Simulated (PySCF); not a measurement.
# 4-aminothiophenol: runs on many settings

Which settings matter for 4-aminothiophenol (`Nc1ccc(S)cc1`)?

Programs: PySCF 2.14.0, with density-fitted response routines of our own. Each step states its level of theory. These are calculated values for one molecule, in the gas phase or a continuum, unless marked as measured. Atoms count from 0, in the outputs and in this text.

## (1) The molecule as given

15 atoms, charge 0, multiplicity 1; geometry from: GFN2-xTB.

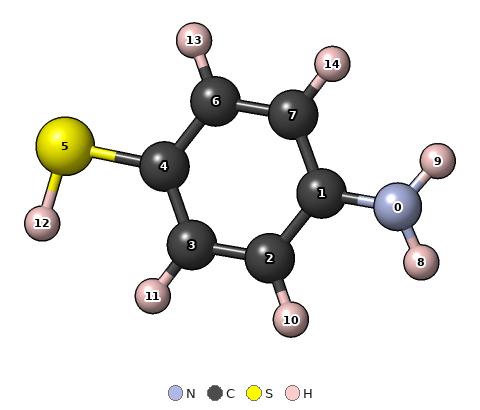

As it starts; nitrogen light blue, carbon dark grey, sulfur yellow, hydrogen pink, atoms numbered; sticks join atoms by distance.

## (2) Spin-spin couplings: CAM-B3LYP/6-311G**

What the job is given:

```
{"job": {"kind": "j", "xc": "CAM-B3LYP", "basis": "6-311G**", "grid": 1}, "charge": 0, "multiplicity": 1}
N     -2.592663     0.171146    -0.059853
C     -1.218859     0.039467    -0.056648
C     -0.397000     1.153679     0.115552
C      0.974012     1.016561     0.196380
C      1.552891    -0.240512     0.101432
S      3.309713    -0.468468     0.191009
C      0.746609    -1.357874    -0.073353
C     -0.622575    -1.219409    -0.150726
H     -2.955246     1.085818    -0.273775
H     -3.115040    -0.591300    -0.459706
H     -0.841281     2.135969     0.189079
H      1.592062     1.892908     0.332424
H      3.607565     0.817990     0.361035
H      1.198840    -2.334825    -0.150198
H     -1.243442    -2.093162    -0.284563
```

With the program's defaults for keys left out, this is: CAM-B3LYP/6-311G** indirect spin-spin coupling, non-relativistic, gas phase.

Run with:

```sh
> OMP_NUM_THREADS=1 python probes_run.py task.json out
```

This one command runs all jobs of the session in turn.

The log of the run:

```text
final grid: 59824 points
cycle   1  E = -685.6772720051  dE =  1.692e+00  |g| = 4.039e-01  |ddm| = 3.707e+00
cycle   2  E = -685.7022903969  dE = -2.502e-02  |g| = 2.984e-01  |ddm| = 6.633e-01
cycle   3  E = -685.7210021306  dE = -1.871e-02  |g| = 5.129e-02  |ddm| = 2.534e-01
cycle   4  E = -685.7214780668  dE = -4.759e-04  |g| = 2.482e-02  |ddm| = 6.691e-02
cycle   5  E = -685.7216219274  dE = -1.439e-04  |g| = 6.884e-03  |ddm| = 2.584e-02
cycle   6  E = -685.7216331134  dE = -1.119e-05  |g| = 2.879e-03  |ddm| = 8.919e-03
cycle   7  E = -685.7216350493  dE = -1.936e-06  |g| = 4.311e-04  |ddm| = 2.895e-03
cycle   8  E = -685.7216351113  dE = -6.200e-08  |g| = 2.734e-04  |ddm| = 9.837e-04
cycle   9  E = -685.7216351326  dE = -2.135e-08  |g| = 5.034e-05  |ddm| = 3.011e-04
cycle  10  E = -685.7216351337  dE = -1.114e-09  |g| = 3.360e-05  |ddm| = 1.204e-04
cycle  11  E = -685.7216351340  dE = -3.176e-10  |g| = 7.322e-06  |ddm| = 3.636e-05
converged SCF energy = -685.7216351340

Indirect spin-spin couplings (Hz)
  i      j    bonds     total        FC       PSO       DSO        SD
  0 N    1 C    1    -13.793   -15.892     1.999    -0.103     0.203
  0 N    2 C    2     -3.338    -3.030     0.119     0.006    -0.433
  0 N    3 C    3     -1.207    -1.391    -0.065     0.030     0.219
  0 N    4 C    4     -0.602    -0.294     0.137     0.023    -0.468
  0 N    6 C    3     -1.252    -1.431    -0.068     0.030     0.217
  0 N    7 C    2     -3.339    -3.039     0.121     0.006    -0.426
  0 N    8 H    1    -78.391   -75.269    -2.514    -0.324    -0.283
  0 N    9 H    1    -78.367   -75.250    -2.511    -0.324    -0.282
  0 N   10 H    3     -2.009    -2.140     0.094    -0.010     0.047
  0 N   11 H    4     -0.370    -0.388    -0.125     0.129     0.015
  0 N   13 H    4     -0.386    -0.404    -0.126     0.130     0.015
  0 N   14 H    3     -1.972    -2.101     0.092    -0.010     0.047
  1 C    2 C    1     67.614    73.678    -6.366     0.302         -
  1 C    3 C    2      0.626     0.669    -0.067     0.024         -
  1 C    4 C    3      7.982     7.496     0.435     0.051         -
  1 C    5 S    4     -0.298    -0.045    -0.240    -0.014         -
  1 C    6 C    2      0.699     0.737    -0.062     0.024         -
  1 C    7 C    1     67.323    73.349    -6.327     0.302         -
  1 C    8 H    2     -0.441     0.293    -0.306    -0.428         -
  1 C    9 H    2     -0.448     0.287    -0.307    -0.427         -
  1 C   10 H    2     -1.078     0.088    -0.987    -0.180         -
  1 C   11 H    3      7.441     7.595     0.250    -0.404         -
  1 C   12 H    5     -0.197    -0.104     0.090    -0.183         -
  1 C   13 H    3      7.664     7.816     0.254    -0.407         -
  1 C   14 H    2     -0.942     0.214    -0.977    -0.179         -
  2 C    3 C    1     66.209    72.919    -6.968     0.258         -
  2 C    4 C    2     -0.672    -0.638    -0.061     0.028         -
  2 C    5 S    3     -0.451    -0.390    -0.043    -0.018         -
  2 C    6 C    3      5.649     5.416     0.218     0.015         -
  2 C    7 C    2      2.376     2.237     0.131     0.008         -
  2 C    8 H    3      3.102     3.495    -0.488     0.094         -
  2 C    9 H    3      7.764     7.944     0.405    -0.585         -
  2 C   10 H    1    141.266   139.630     0.610     1.026         -
  2 C   11 H    2      0.495     1.702    -0.949    -0.258         -
  2 C   12 H    4      0.386     0.410     0.105    -0.129         -
  2 C   13 H    4     -1.228    -1.152     0.335    -0.411         -
  2 C   14 H    3      5.165     5.278     0.374    -0.487         -
  3 C    4 C    1     67.064    73.368    -6.613     0.308         -
  3 C    5 S    2     -1.848    -1.397    -0.447    -0.004         -
  3 C    6 C    2      1.243     1.204     0.030     0.009         -
  3 C    7 C    3      5.677     5.441     0.221     0.015         -
  3 C    9 H    4      1.171     1.261     0.295    -0.385         -
  3 C   10 H    2      0.115     1.363    -0.984    -0.264         -
  3 C   11 H    1    145.490   144.083     0.363     1.045         -
  3 C   12 H    3      4.768     4.933    -0.501     0.335         -
  3 C   13 H    3      6.232     6.392     0.314    -0.473         -
  3 C   14 H    4     -0.915    -0.851     0.349    -0.414         -
  4 C    5 S    1    -14.882   -14.663    -0.267     0.048         -
  4 C    6 C    1     67.638    73.996    -6.665     0.308         -
  4 C    7 C    2     -0.410    -0.359    -0.078     0.027         -
  4 C   10 H    3      8.255     8.398     0.262    -0.405         -
  4 C   11 H    2     -1.399    -0.331    -0.923    -0.145         -
  4 C   12 H    2     -0.819    -0.842    -0.024     0.047         -
  4 C   13 H    2     -1.633    -0.570    -0.926    -0.137         -
  4 C   14 H    3      8.241     8.391     0.256    -0.406         -
  5 S    6 C    2      8.219     8.553    -0.333    -0.000         -
  5 S    7 C    3      2.314     2.320     0.012    -0.018         -
  5 S   11 H    3      0.703     0.736    -0.033     0.001         -
  5 S   12 H    1     20.508    16.200     4.223     0.085         -
  5 S   13 H    3      2.466     2.434     0.008     0.024         -
  5 S   14 H    4      0.347     0.353     0.071    -0.078         -
  6 C    7 C    1     67.471    74.217    -7.003     0.258         -
  6 C    8 H    4      1.170     1.261     0.295    -0.385         -
  6 C   10 H    4     -0.842    -0.773     0.344    -0.413         -
  6 C   11 H    3      5.689     5.855     0.306    -0.472         -
  6 C   12 H    3      8.123     8.460     0.137    -0.475         -
  6 C   13 H    1    145.517   144.147     0.333     1.038         -
  6 C   14 H    2      0.180     1.444    -0.997    -0.267         -
  7 C    8 H    3      7.753     7.935     0.403    -0.585         -
  7 C    9 H    3      3.091     3.481    -0.485     0.095         -
  7 C   10 H    3      5.113     5.227     0.373    -0.486         -
  7 C   11 H    4     -1.184    -1.117     0.343    -0.410         -
  7 C   12 H    4      1.292     1.435     0.167    -0.310         -
  7 C   13 H    2      0.466     1.675    -0.938    -0.271         -
  7 C   14 H    1    141.746   140.128     0.592     1.025         -
  8 H    9 H    2     -0.969    -1.127     5.457    -5.299         -
  8 H   13 H    5      0.167     0.402     1.277    -1.511         -
  8 H   14 H    4     -0.318     0.054     1.754    -2.125         -
  9 H   10 H    4     -0.306     0.067     1.754    -2.126         -
  9 H   11 H    5      0.157     0.392     1.272    -1.508         -
  9 H   12 H    7     -0.199     0.000     0.664    -0.863         -
 10 H   11 H    3      7.433     7.558     0.004    -0.129         -
 10 H   13 H    5      0.290     0.612     1.504    -1.826         -
 10 H   14 H    4      1.546     1.891     1.605    -1.950         -
 11 H   12 H    4      0.512    -0.474    -1.837     2.823         -
 11 H   13 H    4      1.064     1.442     1.550    -1.929         -
 11 H   14 H    5      0.267     0.588     1.500    -1.821         -
 12 H   13 H    4     -0.373     0.636     1.202    -2.211         -
 12 H   14 H    5     -0.279     0.111     0.959    -1.348         -
 13 H   14 H    3      7.623     7.749     0.044    -0.170         -
```

Wall time 41 s (1 thread of Arm Neoverse V2, shared host); peak memory 1.1 GiB.

This basis has no tight s functions, so the Fermi-contact terms are rough.

A choice of the couplings up to four bonds, sorted by the number of bonds, with means over like pairs; isotopes 13C, 1H, 15N, 33S:

```csv
pair,bonds,J (Hz),Fermi contact (Hz),dihedral (°)
C3–H11,1,145.5,144.1,–
C2–H10,1,141.5,139.9,–
N0–H8,1,-78.4,-75.3,–
C1–C2,1,67.5,73.5,–
C3–C4,1,67.4,73.7,–
C2–C3,1,66.8,73.6,–
S5–H12,1,20.5,16.2,–
C4–S5,1,-14.9,-14.7,–
N0–C1,1,-13.8,-15.9,–
N0–C2,2,-3.3,-3.0,–
C3–S5,2,3.2,3.6,–
C2–C7,2,2.4,2.2,–
C4–H11,2,-1.5,-0.5,–
C3–C6,2,1.2,1.2,–
C1–H10,2,-1.0,0.2,–
C4–H10,3,8.2,8.4,-180
C1–C4,3,8.0,7.5,–
C1–H11,3,7.6,7.7,-180
H10–H11,3,7.5,7.7,0
C3–H12,3,6.4,6.7,–
C3–H13,3,6.0,6.1,180
C2–C6,3,5.7,5.4,–
C2–H8,3,5.4,5.7,–
C2–H14,3,5.1,5.3,-180
H10–H14,4,1.5,1.9,–
C2–H13,4,-1.2,-1.1,–
H11–H13,4,1.1,1.4,–
```

The spin-dipole term was solved for some atoms only; pairs without it lack that part.

The response was solved for the nuclei of C, H, N alone, so couplings that need other nuclei can be missing.

Quadrupole couplings from the field gradients of the same density:

```csv
atom,isotope,eQq/h (MHz),η
S5,33S,43.9,0.75
N0,14N,-5.761,0.07
```

## (3) Nuclear shieldings: LDA/6-31G

Settings changed since step 2:

```diff
@@ -1,2 +1,2 @@
-{"job": {"kind": "j", "xc": "CAM-B3LYP", "basis": "6-311G**", "grid": 1}, "charge": 0, "multiplicity": 1}
+{"job": {"kind": "nmr", "xc": "LDA", "basis": "6-31G", "pop": false, "grid": 3}, "charge": 0, "multiplicity": 1}
 N     -2.592663     0.171146    -0.059853
```

Method: GIAO LDA/6-31G NMR shielding, non-relativistic, gas phase.

The log of the run:

```text
coarse grid: 13544 points
cycle   1  E = -681.7106503499  dE =  1.274e+00  |g| = 5.714e-01  |ddm| = 4.259e+00
cycle   2  E = -681.6354906620  dE =  7.516e-02  |g| = 7.801e-01  |ddm| = 1.843e+00
cycle   3  E = -681.8048030832  dE = -1.693e-01  |g| = 6.919e-02  |ddm| = 1.114e+00
cycle   4  E = -681.8060027938  dE = -1.200e-03  |g| = 3.546e-02  |ddm| = 1.602e-01
cycle   5  E = -681.8062999474  dE = -2.972e-04  |g| = 1.797e-02  |ddm| = 6.826e-02
cycle   6  E = -681.8063993881  dE = -9.944e-05  |g| = 2.559e-03  |ddm| = 2.800e-02
cycle   7  E = -681.8064010382  dE = -1.650e-06  |g| = 1.571e-03  |ddm| = 6.239e-03
final grid: 186152 points
cycle   8  E = -681.7211513306  dE = -1.376e-05  |g| = 6.026e-03  |ddm| = 3.580e-02
cycle   9  E = -681.7211287550  dE =  2.258e-05  |g| = 1.055e-02  |ddm| = 2.062e-02
cycle  10  E = -681.7211599994  dE = -3.124e-05  |g| = 2.295e-03  |ddm| = 1.488e-02
cycle  11  E = -681.7211616234  dE = -1.624e-06  |g| = 3.920e-04  |ddm| = 3.363e-03
cycle  12  E = -681.7211616657  dE = -4.227e-08  |g| = 1.168e-04  |ddm| = 6.337e-04
cycle  13  E = -681.7211616687  dE = -3.039e-09  |g| = 4.424e-05  |ddm| = 1.955e-04
cycle  14  E = -681.7211616693  dE = -6.078e-10  |g| = 1.012e-05  |ddm| = 7.512e-05
converged SCF energy = -681.7211616693

GIAO shielding tensors (ppm)
atom      isotropic    diamagn.    paramagn.     s11        s22        s33       span
  0 N      199.023     321.154    -122.131    172.624    173.078    251.368     78.744
  1 C       65.319     255.735    -190.417     -9.951     38.574    167.334    177.285
  2 C       89.902     260.164    -170.263     18.796     81.058    169.852    151.055
  3 C       76.278     262.056    -185.778     -4.209     78.834    154.210    158.419
  4 C       76.459     269.254    -192.795      3.312     70.275    155.791    152.479
  5 S      549.538    1055.919    -506.380    403.130    440.468    805.016    401.886
  6 C       79.051     259.062    -180.011     -4.757     65.852    176.058    180.815
  7 C       89.611     259.605    -169.995     17.536     79.328    171.969    154.433
  8 H       29.828      31.068      -1.240     22.840     28.597     38.047     15.207
  9 H       29.805      30.918      -1.113     22.807     28.432     38.177     15.370
 10 H       26.312      31.530      -5.218     22.680     26.833     29.424      6.744
 11 H       25.923      32.079      -6.156     21.762     26.004     30.003      8.241
 12 H       30.320      29.564       0.755     23.374     30.420     37.165     13.791
 13 H       25.658      29.122      -3.464     21.595     25.650     29.728      8.133
 14 H       26.174      30.792      -4.618     22.658     26.818     29.046      6.388
```

Wall time 12 s (1 thread of Arm Neoverse V2, shared host); peak memory 0.62 GiB.

The references, computed at this level on geometries of the same kind, shield at (ppm): 1H TMS 32.51, 13C TMS 198.3, 15N NH3 266.9. Their shielding less the atom's gives the shift. The references are single molecules in the gas phase, so shifts against H2O, NH3, PH3, H3PO4 or CFCl3 are not on the usual liquid scales and can be off by tens of ppm. Atoms listed in one row are averaged.

```csv
atoms,environment,σ (ppm),δ (ppm)
C1,aromatic carbon bearing nitrogen,65.3,133.0
C4,aromatic carbon bearing sulfur,76.5,121.9
"C3, C6",aromatic CH,77.7,120.7
"C2, C7",aromatic CH,89.8,108.6
"H11, H13",hydrogen on an aromatic CH,25.79,6.72
"H10, H14",hydrogen on an aromatic CH,26.24,6.27
"H8, H9",hydrogen on an aniline-type nitrogen,29.82,2.70
H12,hydrogen on a thiol sulfur,30.32,2.19
N0,aniline-type nitrogen,199.0,67.9
S5,thiol sulfur,550,–
```

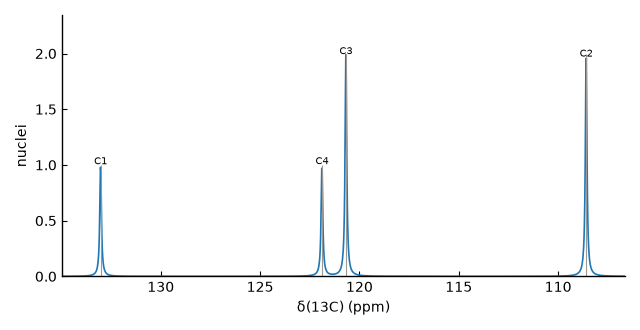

13C lines at the computed shifts, without couplings. Lines are broadened to a width of 0.10 ppm (Lorentzian).

Ring of atoms C1, C2, C3, C4, C6, C7: NICS(0) -6.8, NICS(1) -8.6, NICS(1)zz -19.2 ppm (means of both faces).

## (4) NMR shieldings: PBE0/ANO-RCC-VDZP in acetone

Settings changed since step 3:

```diff
@@ -1,2 +1,2 @@
-{"job": {"kind": "nmr", "xc": "LDA", "basis": "6-31G", "pop": false, "grid": 3}, "charge": 0, "multiplicity": 1}
+{"job": {"kind": "nmr", "xc": "PBE0", "basis": "ANO-RCC-VDZP", "solvent": "acetone", "pop": true}, "charge": 0, "multiplicity": 1}
 N     -2.592663     0.171146    -0.059853
```

Level: GIAO PBE0/ANO-RCC-VDZP NMR shielding, non-relativistic, IEF-PCM acetone.

The log of the run:

```text
coarse grid: 13544 points
cycle   1  E = -685.1191157697  dE =  1.461e+00  |g| = 3.927e-01  |ddm| = 5.629e+00
cycle   2  E = -685.1247252707  dE = -5.610e-03  |g| = 3.826e-01  |ddm| = 6.899e-01
cycle   3  E = -685.1611350732  dE = -3.641e-02  |g| = 3.496e-02  |ddm| = 3.554e-01
cycle   4  E = -685.1613891669  dE = -2.541e-04  |g| = 1.682e-02  |ddm| = 5.712e-02
cycle   5  E = -685.1614656609  dE = -7.649e-05  |g| = 4.790e-03  |ddm| = 2.103e-02
cycle   6  E = -685.1614710223  dE = -5.361e-06  |g| = 1.555e-03  |ddm| = 6.335e-03
final grid: 127592 points
cycle   7  E = -685.1529658190  dE = -3.959e-05  |g| = 9.182e-03  |ddm| = 4.648e-02
cycle   8  E = -685.1529563577  dE =  9.461e-06  |g| = 1.097e-02  |ddm| = 2.087e-02
cycle   9  E = -685.1529891480  dE = -3.279e-05  |g| = 1.348e-03  |ddm| = 1.151e-02
cycle  10  E = -685.1529896250  dE = -4.769e-07  |g| = 2.907e-04  |ddm| = 1.741e-03
cycle  11  E = -685.1529896480  dE = -2.303e-08  |g| = 5.143e-05  |ddm| = 3.624e-04
cycle  12  E = -685.1529896485  dE = -4.786e-10  |g| = 2.881e-05  |ddm| = 7.339e-05
converged SCF energy = -685.1529896485

GIAO shielding tensors (ppm)
atom      isotropic    diamagn.    paramagn.     s11        s22        s33       span
  0 N      198.264     308.192    -109.928    165.888    173.813    255.091     89.203
  1 C       43.275     251.052    -207.777    -42.608     12.570    159.863    202.471
  2 C       76.491     252.896    -176.405     -6.947     66.375    170.047    176.993
  3 C       60.954     251.903    -190.949    -37.263     60.790    159.336    196.599
  4 C       69.945     252.482    -182.537    -19.509     73.563    155.779    175.288
  5 S      617.148    1066.874    -449.726    465.413    471.095    914.935    449.522
  6 C       63.467     250.041    -186.574    -39.012     54.519    174.895    213.907
  7 C       77.127     252.283    -175.155     -6.476     65.970    171.888    178.363
  8 H       27.778      31.202      -3.424     21.005     26.311     36.019     15.013
  9 H       27.779      31.072      -3.293     20.985     26.252     36.100     15.114
 10 H       24.833      33.351      -8.518     21.483     24.600     28.414      6.931
 11 H       24.359      33.396      -9.037     20.544     23.399     29.133      8.589
 12 H       27.744      30.282      -2.538     20.700     26.805     35.728     15.028
 13 H       24.392      31.616      -7.224     20.681     23.419     29.075      8.394
 14 H       24.780      32.763      -7.983     21.403     24.695     28.242      6.839
```

Run time: 31 s. Hardware: 1 thread of Arm Neoverse V2, shared host; peak memory 0.95 GiB.

This run: σ C1 43.3, C3 62.2, C4 69.9, C2 76.8, H11 24.38, H10 24.81 ppm (means over like atoms).

## (5) Nuclear shieldings: PBE0/IGLO-II

Settings changed since step 4:

```diff
@@ -1,2 +1,2 @@
-{"job": {"kind": "nmr", "xc": "PBE0", "basis": "ANO-RCC-VDZP", "solvent": "acetone", "pop": true}, "charge": 0, "multiplicity": 1}
+{"job": {"kind": "nmr", "xc": "PBE0", "basis": "IGLO-II", "pop": true, "scf": {"aux": "def2-universal-jkfit"}}, "charge": 0, "multiplicity": 1}
 N     -2.592663     0.171146    -0.059853
```

Method: GIAO PBE0/IGLO-II NMR shielding, non-relativistic, gas phase.

The log of the run:

```text
final grid: 127592 points
cycle   1  E = -685.3149271198  dE =  1.438e+00  |g| = 4.363e-01  |ddm| = 3.544e+00
cycle   2  E = -685.3180660548  dE = -3.139e-03  |g| = 4.183e-01  |ddm| = 7.763e-01
cycle   3  E = -685.3598930824  dE = -4.183e-02  |g| = 5.286e-02  |ddm| = 3.741e-01
cycle   4  E = -685.3604179048  dE = -5.248e-04  |g| = 2.843e-02  |ddm| = 8.539e-02
cycle   5  E = -685.3606038673  dE = -1.860e-04  |g| = 8.222e-03  |ddm| = 3.173e-02
cycle   6  E = -685.3606184628  dE = -1.460e-05  |g| = 4.121e-03  |ddm| = 1.139e-02
cycle   7  E = -685.3606228667  dE = -4.404e-06  |g| = 5.234e-04  |ddm| = 4.217e-03
cycle   8  E = -685.3606229136  dE = -4.694e-08  |g| = 2.715e-04  |ddm| = 5.744e-04
cycle   9  E = -685.3606229317  dE = -1.808e-08  |g| = 8.347e-05  |ddm| = 2.821e-04
cycle  10  E = -685.3606229335  dE = -1.821e-09  |g| = 1.770e-05  |ddm| = 8.207e-05
cycle  11  E = -685.3606229336  dE = -6.958e-11  |g| = 5.526e-06  |ddm| = 1.991e-05
converged SCF energy = -685.3606229336

GIAO shielding tensors (ppm)
atom      isotropic    diamagn.    paramagn.     s11        s22        s33       span
  0 N      195.719     314.624    -118.905    163.960    165.515    257.681     93.721
  1 C       41.334     255.770    -214.435    -46.169     14.307    155.866    202.035
  2 C       72.050     254.940    -182.890    -14.079     66.833    163.396    177.475
  3 C       56.856     252.550    -195.695    -42.827     62.322    151.072    193.899
  4 C       61.041     249.801    -188.760    -29.001     56.616    155.509    184.510
  5 S      516.989    1056.661    -539.672    332.182    396.257    822.529    490.347
  6 C       59.362     252.414    -193.052    -43.892     52.164    169.814    213.706
  7 C       72.314     254.348    -182.034    -14.264     66.020    165.187    179.451
  8 H       28.944      30.797      -1.853     22.176     28.159     36.497     14.321
  9 H       28.938      30.673      -1.736     22.147     28.091     36.576     14.429
 10 H       25.585      32.833      -7.248     22.029     25.546     29.181      7.152
 11 H       25.066      32.694      -7.628     21.018     24.401     29.779      8.762
 12 H       28.745      32.118      -3.373     21.774     28.435     36.027     14.254
 13 H       25.085      30.832      -5.746     21.188     24.380     29.688      8.499
 14 H       25.523      32.329      -6.806     21.990     25.580     29.000      7.010
```

It took 24 s on 1 thread of Arm Neoverse V2, shared host; peak memory 1 GiB.

Key values: δ C1 147.7, C3 130.9, C4 128.0, C2 116.8, H11 7.03, H10 6.55 ppm (means over like atoms).

[end of part 1 of 2]
